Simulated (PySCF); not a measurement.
# C6H8O: runs on many settings

Aim: see how C6H8O (`C=C(C#CC)CO`) answers to the choice of functional, basis, grid and SCF options.

Programs: PySCF 2.14.0, with density-fitted response routines of our own. Each step states its level of theory. These are calculated values for one molecule in the gas phase, unless marked as measured. Atoms are numbered from 0 throughout.

## 1. The molecule as given

15 atoms, charge 0, multiplicity 1; geometry from: GFN2-xTB.

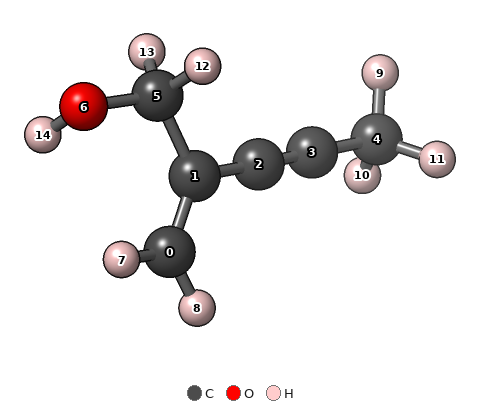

The starting geometry (carbon dark grey, oxygen red, hydrogen pink), atoms numbered.

## 2. TDDFT and polarisability: PBE0/def2-SVPD

The job: settings as JSON, then the geometry in Å.

```
{"job": {"kind": "uv", "xc": "PBE0", "basis": "def2-SVPD", "nstates": 3, "ntriplets": 5, "tda": false, "grid": 3, "scf": {"aux": "def2-qzvpp-jkfit"}}, "charge": 0, "multiplicity": 1}
C     -1.544356    -1.203074     0.886011
C     -0.870362    -0.177846     0.371645
C      0.542380    -0.175512     0.269883
C      1.739625    -0.150929     0.156944
C      3.178897    -0.135519     0.034387
C     -1.540987     1.071433    -0.158725
O     -2.933474     0.967790    -0.304223
H     -2.617872    -1.179318     0.969278
H     -1.042024    -2.080677     1.253729
H      3.496394     0.732583    -0.543076
H      3.520230    -1.040284    -0.468653
H      3.635735    -0.089613     1.022975
H     -1.375658     1.892930     0.546641
H     -1.066534     1.351063    -1.113581
H     -3.126408     0.224963    -0.887597
```

Method: TDDFT PBE0/def2-SVPD, vertical, gas phase, core orbitals frozen in the response.

Started as:

```console
$ OMP_NUM_THREADS=1 python probes_run.py task.json out
```

The driver reads the jobs from task.json and runs them one after another.

What it wrote:

```text
final grid: 177256 points
cycle   1  E = -307.9315706453  dE =  9.060e-01  |g| = 6.211e-01  |ddm| = 1.138e+01
cycle   2  E = -307.8714554815  dE =  6.012e-02  |g| = 8.529e-01  |ddm| = 3.796e+00
cycle   3  E = -308.0117922306  dE = -1.403e-01  |g| = 1.022e-01  |ddm| = 1.583e+00
cycle   4  E = -308.0140321759  dE = -2.240e-03  |g| = 2.903e-02  |ddm| = 3.007e-01
cycle   5  E = -308.0142423931  dE = -2.102e-04  |g| = 1.331e-02  |ddm| = 9.931e-02
cycle   6  E = -308.0142864418  dE = -4.405e-05  |g| = 3.575e-03  |ddm| = 3.294e-02
cycle   7  E = -308.0142893390  dE = -2.897e-06  |g| = 1.103e-03  |ddm| = 1.037e-02
cycle   8  E = -308.0142896222  dE = -2.833e-07  |g| = 3.430e-04  |ddm| = 2.288e-03
cycle   9  E = -308.0142896515  dE = -2.922e-08  |g| = 1.077e-04  |ddm| = 7.591e-04
cycle  10  E = -308.0142896543  dE = -2.823e-09  |g| = 1.458e-05  |ddm| = 2.791e-04
cycle  11  E = -308.0142896543  dE = -5.218e-11  |g| = 4.263e-06  |ddm| = 5.997e-05
converged SCF energy = -308.0142896543

Static polarisability (au): isotropic 80.692, principal 54.169 71.063 116.843

Singlet excitations
state   eV       nm        f      main configurations
  1   5.2921    234.3   0.00236   H-1->L 0.95
  2   5.6198    220.6   0.28873   H->L 0.84
  3   6.1641    201.1   0.00613   H->L+1 0.76, H->L+3 0.12

Triplet excitations (Tamm-Dancoff, eV): 3.4892 4.9832 5.5129 5.8495 5.9364
```

Run time: 50 s. Hardware: 1 thread of Intel Xeon at 2.60GHz, shared host; peak memory 0.73 GiB.

Frontier orbitals and where they lie:

```csv
orbital,eV,atoms
HOMO−3,-9.13,"C1 20 %, C2 19 %, O6 15 %"
HOMO−2,-8.24,"O6 50 %, C5 12 %, C2 9 %"
HOMO−1,-7.56,"C3 34 %, C2 33 %, O6 8 %"
HOMO,-6.80,"C0 25 %, C3 23 %, C2 19 %"
LUMO,-0.63,"C0 29 %, C1 23 %, C3 14 %"
LUMO+1,0.53,"O6 13 %, C5 12 %, C4 11 %"
LUMO+2,0.79,"C4 24 %, O6 14 %, C3 12 %"
```

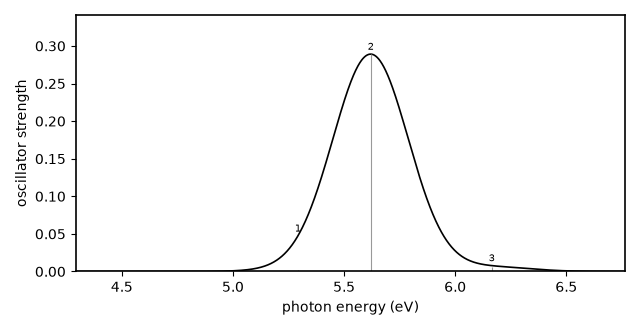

Absorption spectrum from the 3 singlet states computed; above the last one it falls off for lack of states. Lines are broadened to a width of 0.40 eV (Gaussian).

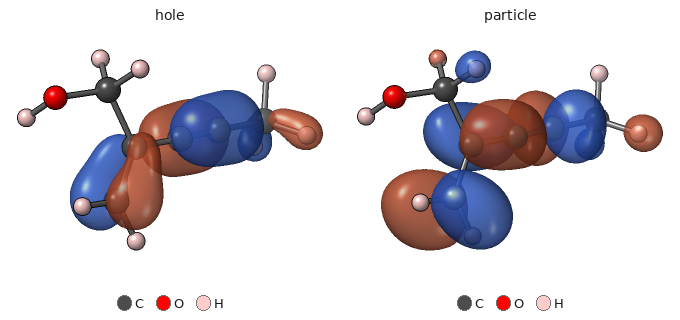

Leading natural transition orbitals of singlet state 2: the electron leaves the hole (left) for the particle orbital (right).

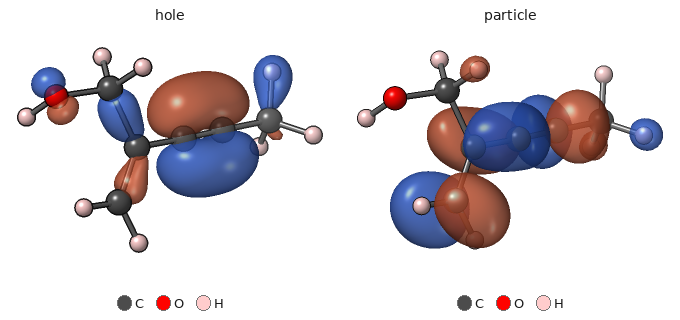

Leading natural transition orbitals of singlet state 1: the electron leaves the hole (left) for the particle orbital (right).

Ground-state properties from the same run:

| property | computed |
| --- | --- |
| dipole moment (D) | 2.15 |
| polarisability (Å³) | 11.96 |
| HOMO–LUMO gap (eV) | 6.18 |
| −ε(HOMO) (eV) | 6.80 |

The fields below are evaluated on a grid from the run's orbitals.

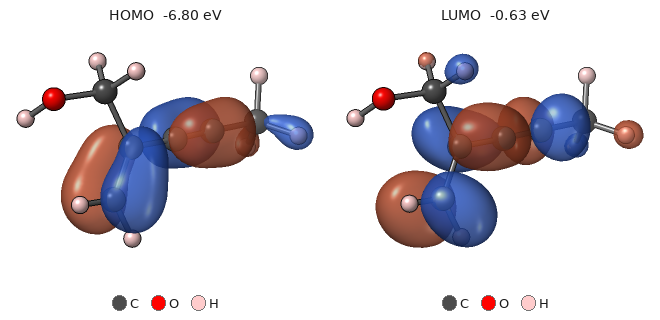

PBE0/def2-SVPD orbitals near the gap, drawn at the value that encloses 70 % of each; the two colours are the two signs.

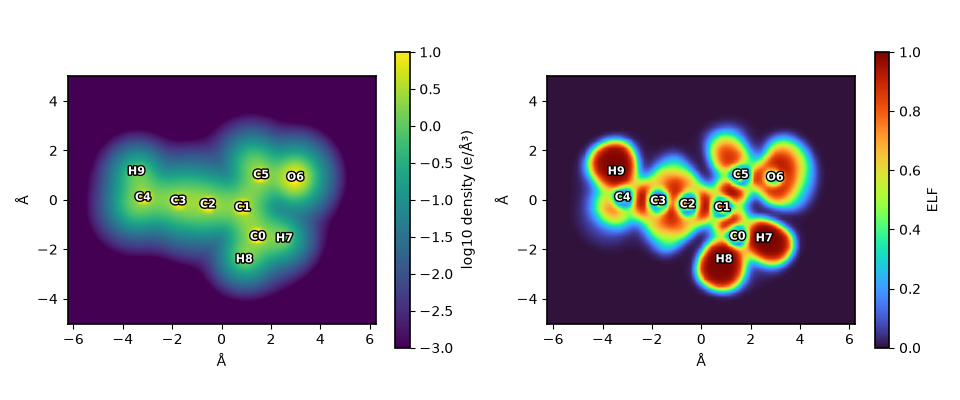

Density (left) and ELF (right) in a plane through or near 10 of the atoms.

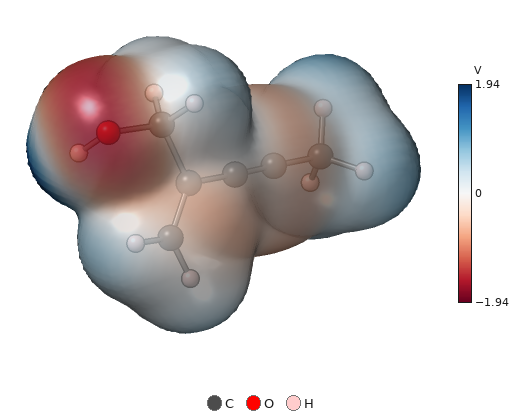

Electrostatic potential on the surface of density 0.002 e/bohr³; red is low, blue high. It runs from -1.48 V near O6 to 1.94 V near H14.

## 3. Excited states and response: PBE0/6-31G*

The job, as its differences from that of step 2:

```diff
@@ -1,2 +1,2 @@
-{"job": {"kind": "uv", "xc": "PBE0", "basis": "def2-SVPD", "nstates": 3, "ntriplets": 5, "tda": false, "grid": 3, "scf": {"aux": "def2-qzvpp-jkfit"}}, "charge": 0, "multiplicity": 1}
+{"job": {"kind": "uv", "xc": "PBE0", "basis": "6-31G*", "nstates": 3, "ntriplets": 2, "tda": false}, "charge": 0, "multiplicity": 1}
 C     -1.544356    -1.203074     0.886011
```

Method: TDDFT PBE0/6-31G*, vertical, gas phase, core orbitals frozen in the response.

What it wrote:

```text
coarse grid: 12568 points
cycle   1  E = -308.1769468073  dE =  9.741e-01  |g| = 6.561e-01  |ddm| = 4.040e+00
cycle   2  E = -308.1388712924  dE =  3.808e-02  |g| = 8.160e-01  |ddm| = 1.720e+00
cycle   3  E = -308.2664636638  dE = -1.276e-01  |g| = 1.053e-01  |ddm| = 1.106e+00
cycle   4  E = -308.2689105153  dE = -2.447e-03  |g| = 3.080e-02  |ddm| = 1.595e-01
cycle   5  E = -308.2691178823  dE = -2.074e-04  |g| = 1.640e-02  |ddm| = 4.603e-02
cycle   6  E = -308.2691855072  dE = -6.762e-05  |g| = 2.708e-03  |ddm| = 1.817e-02
cycle   7  E = -308.2691865054  dE = -9.982e-07  |g| = 1.758e-03  |ddm| = 4.013e-03
final grid: 121432 points
cycle   8  E = -308.2071278551  dE = -2.508e-05  |g| = 8.579e-03  |ddm| = 5.514e-02
cycle   9  E = -308.2071124917  dE =  1.536e-05  |g| = 1.194e-02  |ddm| = 2.275e-02
cycle  10  E = -308.2071443694  dE = -3.188e-05  |g| = 2.941e-03  |ddm| = 1.313e-02
cycle  11  E = -308.2071465859  dE = -2.216e-06  |g| = 5.062e-04  |ddm| = 2.971e-03
cycle  12  E = -308.2071466402  dE = -5.431e-08  |g| = 9.709e-05  |ddm| = 6.461e-04
cycle  13  E = -308.2071466416  dE = -1.454e-09  |g| = 4.633e-05  |ddm| = 1.392e-04
cycle  14  E = -308.2071466422  dE = -5.682e-10  |g| = 1.175e-05  |ddm| = 6.027e-05
converged SCF energy = -308.2071466422

Static polarisability (au): isotropic 66.215, principal 37.476 57.194 103.974

Singlet excitations
state   eV       nm        f      main configurations
  1   5.3448    232.0   0.00123   H-1->L 0.95
  2   5.7838    214.4   0.25784   H->L 0.81, H-1->L+1 0.10
  3   6.3943    193.9   0.00858   H->L+1 0.62, H-2->L 0.30

Triplet excitations (Tamm-Dancoff, eV): 3.5023 5.0161
```

It took 13 s on 1 thread of Intel Xeon at 2.60GHz, shared host; peak memory 0.57 GiB.

In short: HOMO -6.48 eV, LUMO -0.18 eV; lowest singlet 5.34 eV.

## 4. Shielding tensors: PBE0/pcseg-1

The job, as its differences from that of step 3:

```diff
@@ -1,2 +1,2 @@
-{"job": {"kind": "uv", "xc": "PBE0", "basis": "6-31G*", "nstates": 3, "ntriplets": 2, "tda": false}, "charge": 0, "multiplicity": 1}
+{"job": {"kind": "nmr", "xc": "PBE0", "basis": "pcseg-1", "pop": false, "scf": {"conv": 0.01, "damp": 0.9, "max_cycle": 76}}, "charge": 0, "multiplicity": 1}
 C     -1.544356    -1.203074     0.886011
```

With the program's defaults for keys left out, this is: GIAO PBE0/pcseg-1 NMR shielding, non-relativistic, gas phase.

What it wrote:

```text
damping 0.90 in the first 6 cycles
final grid: 121432 points
cycle   1  E = -308.0820876223  dE =  9.704e-01  |g| = 5.964e-01  |ddm| = 4.331e+00
cycle   2  E = -308.1105651642  dE = -2.848e-02  |g| = 4.643e-01  |ddm| = 1.306e-01
cycle   3  E = -308.1277244752  dE = -1.716e-02  |g| = 3.640e-01  |ddm| = 1.046e-01
cycle   4  E = -308.1381963440  dE = -1.047e-02  |g| = 2.878e-01  |ddm| = 8.378e-02
cycle   5  E = -308.1446816775  dE = -6.485e-03  |g| = 2.296e-01  |ddm| = 6.724e-02
cycle   6  E = -308.1446707380  dE =  1.094e-05  |g| = 2.516e-01  |ddm| = 5.577e-01
cycle   7  E = -308.1350875947  dE =  9.583e-03  |g| = 3.448e-01  |ddm| = 5.748e-01
cycle   8  E = -308.1568037386  dE = -2.172e-02  |g| = 2.771e-02  |ddm| = 3.238e-01
cycle   9  E = -308.1570092093  dE = -2.055e-04  |g| = 6.869e-03  |ddm| = 4.378e-02
converged SCF energy = -308.1570092093

GIAO shielding tensors (ppm)
atom      isotropic    diamagn.    paramagn.     s11        s22        s33       span
  0 C       73.651     252.432    -178.781    -39.662     80.627    179.989    219.651
  1 C       52.933     268.474    -215.541    -55.654     60.471    153.983    209.637
  2 C      118.459     251.988    -133.529     34.447     39.042    281.890    247.443
  3 C      102.398     267.429    -165.031     39.524     47.171    220.497    180.973
  4 C      190.771     254.348     -63.577    183.046    183.900    205.367     22.321
  5 C      126.032     243.708    -117.677    100.873    114.244    162.979     62.106
  6 O      304.343     386.526     -82.184    263.346    296.536    353.146     89.800
  7 H       26.052      31.129      -5.078     22.939     24.808     30.407      7.468
  8 H       26.029      32.074      -6.045     22.614     25.011     30.462      7.848
  9 H       29.700      29.546       0.153     24.602     28.211     36.286     11.685
 10 H       29.670      28.955       0.715     24.710     28.012     36.287     11.577
 11 H       29.650      28.376       1.273     24.714     27.896     36.339     11.625
 12 H       27.355      28.691      -1.336     23.083     27.951     31.032      7.949
 13 H       27.366      30.278      -2.911     21.888     28.285     31.926     10.038
 14 H       31.955      32.789      -0.834     24.011     29.454     42.401     18.390
```

Run time: 21 s. Hardware: 1 thread of Intel Xeon at 2.60GHz, shared host; peak memory 0.81 GiB.

It converged, yet the result is unsound: the SCF threshold of 0.01 Eh is far too loose.

(Part 1 of 2 ends here.)
